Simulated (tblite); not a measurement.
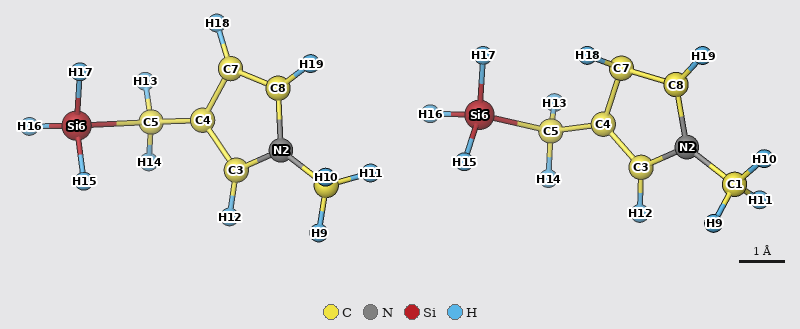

Two geometries of C6H11NSi (charge +1, multiplicity 2), drawn at one scale. One is the start of a relaxation, the other its converged end. The picture is a ball-and-stick view, seen at a tilt.

Method: GFN2-xTB geometry optimisation, gas phase in tblite. 

**Which one is relaxed?**

The left one is the relaxed one. The largest move after the best rigid fit is that of H18, 1.45 Å. By element the largest moves are H 1.45 Å, Si 0.34 Å, C 0.29 Å, N 0.15 Å. Among the contacts that change: C5–Si6 1.869 → 2.021 Å, C7–C8 1.486 → 1.357 Å, C3–C4 1.309 → 1.421 Å, N2–C3 1.427 → 1.324 Å. Among the angles between lasting bonds that change: C8–C7–H18 106.9° → 127.0°, C4–C7–H18 110.4° → 125.8°, C5–Si6–H15 112.6° → 103.9°. Among other motions, torsion angles change about C1–N2 by about 55°, C4–C5 by about 30°. The energy falls by 218.8 kJ/mol in 191 geometry steps.

Cost: the GFN2-xTB geometry optimisation behind this (19 atoms in its input) took 1.2 s of wall time on one thread of Arm Neoverse V2, with a peak memory of 0.18 GiB. The host was shared with other jobs, which can slow a run.
